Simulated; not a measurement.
**Molecular dynamics, with input and output: C2HCl2FZr (part 2 of 2)**

C2HCl2FZr, SMILES C#[C][Zr]([F])([Cl])[Cl]; RKS revPBE/def2-SVP. The geometry comes from this level: PBE0-D4/def2-TZVP.

Geometry of the input (Å):
```
C  1.6404  -1.3285  0.7653
C  0.7382  -0.6307  0.3457
Zr -0.8697  0.5985  -0.4037
F  -2.2469  -0.5287  -1.0094
Cl -0.0554  1.8859  -2.1625
Cl -1.6398  1.9447  1.3308
H  2.4332  -1.9413  1.1339
```

## Trajectory as extended XYZ, continued
```
7
Properties=species:S:1:pos:R:3:forces:R:3 step=11 time_fs=5.5 energy=-31121.44991 temperature=610.3
C     1.6390   -1.3274    0.7937    0.1367  -0.4259   0.3964
C     0.7449   -0.6322    0.3153   -0.6599   0.7366  -0.4749
Zr   -0.8712    0.6125   -0.4136    0.2304  -0.2603   0.2019
F    -2.2106   -0.5837   -0.9961   -0.3690  -0.2482  -0.1720
Cl   -0.0493    1.8784   -2.1777    0.1704   0.3178  -0.4317
Cl   -1.6536    1.9382    1.3405   -0.1324   0.2339   0.2994
H     2.2941   -1.9940    1.3098    0.6239  -0.3540   0.1809
7
Properties=species:S:1:pos:R:3:forces:R:3 step=12 time_fs=6.0 energy=-31121.44699 temperature=592.8
C     1.6423   -1.3312    0.7981   -0.8132   0.3593  -0.1456
C     0.7427   -0.6294    0.3119    0.1131   0.1431  -0.0734
Zr   -0.8715    0.6140   -0.4143    0.1846  -0.2611   0.1739
F    -2.2077   -0.5887   -0.9947   -0.3486  -0.2239  -0.1633
Cl   -0.0494    1.8783   -2.1804    0.1651   0.3142  -0.4244
Cl   -1.6552    1.9374    1.3418   -0.1298   0.2313   0.2943
H     2.2805   -1.9935    1.3257    0.8288  -0.5629   0.3385
7
Properties=species:S:1:pos:R:3:forces:R:3 step=13 time_fs=6.5 energy=-31121.43454 temperature=555.0
C     1.6457   -1.3349    0.8023   -1.6460   1.0473  -0.6272
C     0.7399   -0.6266    0.3084    0.8563  -0.4327   0.3217
Zr   -0.8717    0.6156   -0.4149    0.1404  -0.2517   0.1414
F    -2.2046   -0.5932   -0.9933   -0.3335  -0.2042  -0.1568
Cl   -0.0496    1.8786   -2.1832    0.1586   0.3080  -0.4137
Cl   -1.6568    1.9367    1.3430   -0.1277   0.2292   0.2905
H     2.2704   -1.9936    1.3417    0.9518  -0.6959   0.4441
7
Properties=species:S:1:pos:R:3:forces:R:3 step=14 time_fs=7.0 energy=-31121.41591 temperature=542.4
C     1.6489   -1.3382    0.8062   -2.3101   1.5858  -1.0008
C     0.7370   -0.6237    0.3049    1.5352  -0.9634   0.6893
Zr   -0.8720    0.6170   -0.4155    0.0985  -0.2358   0.1073
F    -2.2017   -0.5976   -0.9919   -0.3218  -0.1876  -0.1519
Cl   -0.0498    1.8793   -2.1859    0.1511   0.3002  -0.4011
Cl   -1.6587    1.9359    1.3441   -0.1255   0.2270   0.2870
H     2.2632   -1.9944    1.3592    0.9725  -0.7262   0.4702
7
Properties=species:S:1:pos:R:3:forces:R:3 step=15 time_fs=7.5 energy=-31121.39392 temperature=547.2
C     1.6520   -1.3414    0.8099   -2.7980   1.9634  -1.2484
C     0.7344   -0.6204    0.3013    2.1581  -1.4582   1.0358
Zr   -0.8724    0.6183   -0.4161    0.0581  -0.2167   0.0712
F    -2.1989   -0.6019   -0.9904   -0.3112  -0.1725  -0.1477
Cl   -0.0499    1.8800   -2.1885    0.1428   0.2914  -0.3871
Cl   -1.6606    1.9349    1.3452   -0.1237   0.2254   0.2844
H     2.2603   -1.9963    1.3785    0.8738  -0.6328   0.3920
7
Properties=species:S:1:pos:R:3:forces:R:3 step=16 time_fs=8.0 energy=-31121.36868 temperature=525.8
C     1.6549   -1.3444    0.8137   -3.1147   2.1852  -1.3712
C     0.7323   -0.6170    0.2975    2.7086  -1.9035   1.3541
Zr   -0.8729    0.6194   -0.4167    0.0285  -0.1937   0.0368
F    -2.1963   -0.6060   -0.9886   -0.3061  -0.1628  -0.1461
Cl   -0.0500    1.8807   -2.1911    0.1331   0.2812  -0.3712
Cl   -1.6627    1.9337    1.3462   -0.1222   0.2243   0.2825
H     2.2615   -2.0002    1.3983    0.6728  -0.4308   0.2152
7
Properties=species:S:1:pos:R:3:forces:R:3 step=17 time_fs=8.5 energy=-31121.34120 temperature=483.1
C     1.6573   -1.3473    0.8172   -3.2584   2.2540  -1.3696
C     0.7308   -0.6143    0.2943    3.1405  -2.2580   1.6136
Zr   -0.8735    0.6204   -0.4172    0.0101  -0.1780   0.0076
F    -2.1939   -0.6102   -0.9865   -0.3007  -0.1524  -0.1447
Cl   -0.0500    1.8813   -2.1938    0.1225   0.2698  -0.3539
Cl   -1.6648    1.9324    1.3473   -0.1204   0.2227   0.2794
H     2.2655   -2.0060    1.4179    0.4064  -0.1580  -0.0325
7
Properties=species:S:1:pos:R:3:forces:R:3 step=18 time_fs=9.0 energy=-31121.31092 temperature=478.4
C     1.6592   -1.3499    0.8206   -3.2793   2.2207  -1.2822
C     0.7295   -0.6127    0.2918    3.4646  -2.5269   1.8161
Zr   -0.8741    0.6214   -0.4179    0.0004  -0.1730  -0.0147
F    -2.1914   -0.6144   -0.9844   -0.2938  -0.1398  -0.1429
Cl   -0.0497    1.8820   -2.1965    0.1121   0.2582  -0.3363
Cl   -1.6668    1.9310    1.3485   -0.1180   0.2202   0.2746
H     2.2721   -2.0117    1.4378    0.1141   0.1406  -0.3145
7
Properties=species:S:1:pos:R:3:forces:R:3 step=19 time_fs=9.5 energy=-31121.27788 temperature=431.4
C     1.6605   -1.3524    0.8239   -3.2316   2.1417  -1.1540
C     0.7284   -0.6119    0.2898    3.7000  -2.7245   1.9707
Zr   -0.8746    0.6224   -0.4185    0.0023  -0.1725  -0.0340
F    -2.1888   -0.6185   -0.9822   -0.2895  -0.1288  -0.1422
Cl   -0.0495    1.8828   -2.1992    0.1010   0.2453  -0.3171
Cl   -1.6689    1.9298    1.3494   -0.1159   0.2179   0.2701
H     2.2798   -2.0159    1.4579   -0.1663   0.4209  -0.5935
7
Properties=species:S:1:pos:R:3:forces:R:3 step=20 time_fs=10.0 energy=-31121.24400 temperature=397.5
C     1.6611   -1.3545    0.8271   -3.1261   2.0257  -0.9977
C     0.7277   -0.6118    0.2880    3.8527  -2.8555   2.0824
Zr   -0.8752    0.6235   -0.4189    0.0114  -0.1828  -0.0518
F    -2.1864   -0.6226   -0.9796   -0.2831  -0.1151  -0.1407
Cl   -0.0492    1.8836   -2.2017    0.0898   0.2323  -0.2980
Cl   -1.6706    1.9287    1.3503   -0.1145   0.2168   0.2671
H     2.2880   -2.0195    1.4772   -0.4304   0.6787  -0.8614
7
Properties=species:S:1:pos:R:3:forces:R:3 step=21 time_fs=10.5 energy=-31121.21259 temperature=379.2
C     1.6609   -1.3561    0.8304   -2.9837   1.9006  -0.8361
C     0.7278   -0.6120    0.2865    3.9280  -2.9274   2.1549
Zr   -0.8757    0.6245   -0.4194    0.0217  -0.2082  -0.0703
F    -2.1843   -0.6267   -0.9773   -0.2690  -0.0943  -0.1358
Cl   -0.0489    1.8843   -2.2043    0.0788   0.2197  -0.2789
Cl   -1.6722    1.9277    1.3510   -0.1136   0.2167   0.2653
H     2.2963   -2.0208    1.4958   -0.6621   0.8928  -1.0992
7
Properties=species:S:1:pos:R:3:forces:R:3 step=22 time_fs=11.0 energy=-31121.19101 temperature=325.5
C     1.6599   -1.3571    0.8340   -2.8398   1.7999  -0.7038
C     0.7285   -0.6124    0.2855    3.9288  -2.9420   2.1867
Zr   -0.8761    0.6256   -0.4200    0.0367  -0.2392  -0.0858
F    -2.1824   -0.6307   -0.9753   -0.2528  -0.0718  -0.1299
Cl   -0.0487    1.8849   -2.2071    0.0675   0.2065  -0.2587
Cl   -1.6739    1.9265    1.3516   -0.1121   0.2157   0.2619
H     2.3032   -2.0187    1.5118   -0.8283   1.0308  -1.2705
7
Properties=species:S:1:pos:R:3:forces:R:3 step=23 time_fs=11.5 energy=-31121.18418 temperature=318.3
C     1.6585   -1.3578    0.8372   -2.7137   1.7287  -0.6146
C     0.7301   -0.6133    0.2847    3.8604  -2.9004   2.1783
Zr   -0.8765    0.6266   -0.4207    0.0601  -0.2773  -0.0928
F    -2.1806   -0.6345   -0.9731   -0.2353  -0.0481  -0.1239
Cl   -0.0484    1.8856   -2.2098    0.0561   0.1933  -0.2388
Cl   -1.6755    1.9256    1.3523   -0.1093   0.2127   0.2553
H     2.3074   -2.0145    1.5234   -0.9183   1.0910  -1.3636
7
Properties=species:S:1:pos:R:3:forces:R:3 step=24 time_fs=12.0 energy=-31121.19126 temperature=369.9
C     1.6563   -1.3585    0.8404   -2.5682   1.6559  -0.5365
C     0.7324   -0.6148    0.2842    3.7155  -2.7989   2.1268
Zr   -0.8769    0.6278   -0.4215    0.0893  -0.3279  -0.0900
F    -2.1788   -0.6386   -0.9706   -0.2145  -0.0208  -0.1172
Cl   -0.0482    1.8863   -2.2124    0.0456   0.1817  -0.2212
Cl   -1.6771    1.9247    1.3531   -0.1053   0.2079   0.2459
H     2.3099   -2.0082    1.5323   -0.9625   1.1021  -1.4077
7
Properties=species:S:1:pos:R:3:forces:R:3 step=25 time_fs=12.5 energy=-31121.21332 temperature=401.4
C     1.6533   -1.3589    0.8435   -2.3995   1.5762  -0.4634
C     0.7354   -0.6169    0.2843    3.4859  -2.6296   2.0234
Zr   -0.8773    0.6290   -0.4223    0.1192  -0.3961  -0.0803
F    -2.1772   -0.6430   -0.9680   -0.1865   0.0141  -0.1079
Cl   -0.0480    1.8867   -2.2150    0.0365   0.1724  -0.2067
Cl   -1.6788    1.9237    1.3540   -0.1004   0.2025   0.2346
H     2.3100   -1.9993    1.5389   -0.9552   1.0606  -1.3997
7
Properties=species:S:1:pos:R:3:forces:R:3 step=26 time_fs=13.0 energy=-31121.24908 temperature=472.8
C     1.6497   -1.3592    0.8460   -2.2148   1.4973  -0.3943
C     0.7392   -0.6197    0.2847    3.1669  -2.3890   1.8609
Zr   -0.8777    0.6301   -0.4232    0.1565  -0.4729  -0.0667
F    -2.1756   -0.6476   -0.9653   -0.1567   0.0513  -0.0981
Cl   -0.0479    1.8871   -2.2175    0.0271   0.1626  -0.1916
Cl   -1.6805    1.9227    1.3548   -0.0950   0.1961   0.2222
H     2.3070   -1.9860    1.5439   -0.8840   0.9545  -1.3323
7
Properties=species:S:1:pos:R:3:forces:R:3 step=27 time_fs=13.5 energy=-31121.29211 temperature=556.3
C     1.6454   -1.3594    0.8478   -1.9712   1.3784  -0.2944
C     0.7438   -0.6232    0.2852    2.7395  -2.0615   1.6277
Zr   -0.8782    0.6312   -0.4242    0.2063  -0.5550  -0.0488
F    -2.1739   -0.6523   -0.9624   -0.1288   0.0874  -0.0893
Cl   -0.0478    1.8876   -2.2200    0.0168   0.1519  -0.1753
Cl   -1.6822    1.9217    1.3555   -0.0893   0.1893   0.2092
H     2.3022   -1.9695    1.5483   -0.7734   0.8095  -1.2290
7
Properties=species:S:1:pos:R:3:forces:R:3 step=28 time_fs=14.0 energy=-31121.33592 temperature=568.5
C     1.6403   -1.3593    0.8492   -1.6667   1.2079  -0.1647
C     0.7493   -0.6271    0.2860    2.2129  -1.6536   1.3283
Zr   -0.8786    0.6323   -0.4251    0.2574  -0.6454  -0.0309
F    -2.1724   -0.6572   -0.9597   -0.0955   0.1288  -0.0782
Cl   -0.0478    1.8882   -2.2226    0.0059   0.1403  -0.1575
Cl   -1.6839    1.9208    1.3563   -0.0830   0.1816   0.1948
H     2.2958   -1.9522    1.5508   -0.6310   0.6403  -1.0917
7
Properties=species:S:1:pos:R:3:forces:R:3 step=29 time_fs=14.5 energy=-31121.37583 temperature=643.6
C     1.6348   -1.3592    0.8504   -1.3304   1.0084  -0.0316
C     0.7553   -0.6311    0.2873    1.5986  -1.1736   0.9664
Zr   -0.8791    0.6333   -0.4260    0.3086  -0.7406  -0.0142
F    -2.1710   -0.6622   -0.9572   -0.0574   0.1750  -0.0649
Cl   -0.0479    1.8886   -2.2253   -0.0059   0.1273  -0.1372
Cl   -1.6853    1.9200    1.3572   -0.0764   0.1731   0.1791
H     2.2879   -1.9341    1.5507   -0.4371   0.4305  -0.8975
7
Properties=species:S:1:pos:R:3:forces:R:3 step=30 time_fs=15.0 energy=-31121.40506 temperature=623.8
C     1.6289   -1.3590    0.8516   -0.9828   0.7891   0.0896
C     0.7618   -0.6353    0.2890    0.9086  -0.6277   0.5480
Zr   -0.8796    0.6344   -0.4268    0.3662  -0.8367   0.0012
F    -2.1698   -0.6669   -0.9546   -0.0212   0.2191  -0.0526
Cl   -0.0478    1.8893   -2.2280   -0.0182   0.1137  -0.1162
Cl   -1.6865    1.9190    1.3580   -0.0711   0.1667   0.1661
H     2.2785   -1.9156    1.5479   -0.1815   0.1758  -0.6361
```

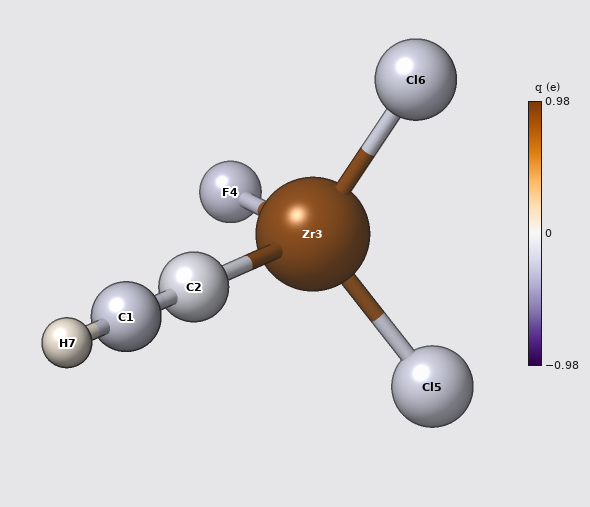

Fig. 1: Mulliken charges, as the colour of each atom (ball-and-stick view, seen at a tilt; atoms are numbered from 1 in the order of the input). By element: C −0.21 to −0.11, Zr +0.94, F −0.27, Cl −0.21 and H +0.06 e.

## Key numbers

```json
{"quantity": "outcome", "value": "finished"}
{"quantity": "mean temperature over the second half", "value": "470 K"}
{"quantity": "trajectory", "value": "30 steps, 15 fs"}
{"quantity": "ensemble", "value": "nvt_langevin"}
{"quantity": "temperature in the input", "value": "700 K"}
{"quantity": "time step", "value": "0.5 fs"}
{"quantity": "potential energy (last step)", "value": "−31121.4052 eV"}
{"quantity": "SCF solution under orbital rotations (last step)", "value": "stable"}
{"quantity": "largest force (length of the vector) (last step)", "value": "1.264 eV/Å"}
{"quantity": "dipole moment (last step)", "value": "1.25 D"}
{"quantity": "wall time", "value": "43 s (CPU time 2.7 min)"}
{"quantity": "peak memory", "value": "0.17 GiB"}
```

## Remarks

So short a trajectory is not equilibrated. The logged temperature at the start can lie below the typed one, since it is counted over all degrees of freedom. The mean temperature stays far from the 700 K of the thermostat over the second half: the run isn't equilibrated.

Hardware: 4 threads of Arm Neoverse V1. The host was shared with other jobs. The program was a development build.
